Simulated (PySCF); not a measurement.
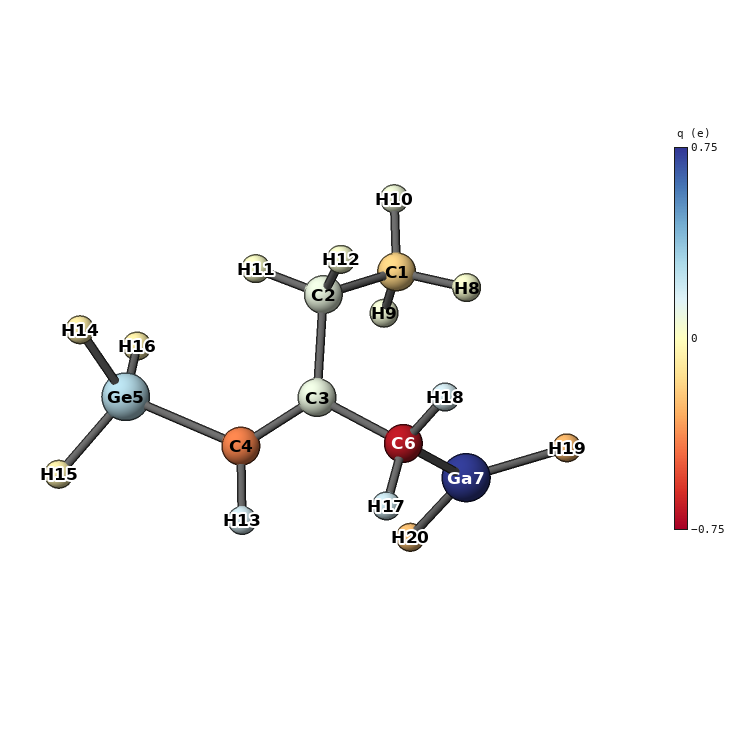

Atoms are coloured by their ESP-fitted charges. Computed geometry: GFN2-xTB optimisation. No frequency run is at hand to confirm it as a minimum. Properties computed with PBE0/pcSseg-1, gas phase (PySCF 2.14.0).

**Which atom carries the highest charge (most positive or least negative)?**

Ga7 (0.73 e).

**And the lowest?**

C6 (−0.66 e).

Give the ESP-fitted charges atom by atom.

```
atom  value (e)
  C1      −0.18
  C2       0.09
  C3       0.09
  C4      −0.40
 Ge5       0.26
  C6      −0.66
 Ga7       0.73
  H8       0.04
  H9       0.06
 H10       0.07
 H11       0.02
 H12       0.04
 H13       0.18
 H14      −0.08
 H15      −0.06
 H16      −0.07
 H17       0.19
 H18       0.17
 H19      −0.26
 H20      −0.24
```

The geometry is semi-empirical. Around Ga, Ge such bond lengths and angles can be off by a tenth of an ångström or more and by several degrees, and values that hang on the shape move with them.

The PBE0/pcSseg-1 NMR shielding run behind this (20 atoms in its input) needed 47 s (wall time) on one thread of Arm Neoverse V2, with a peak memory of 1.1 GiB. The host was shared with other jobs, which can slow a run.
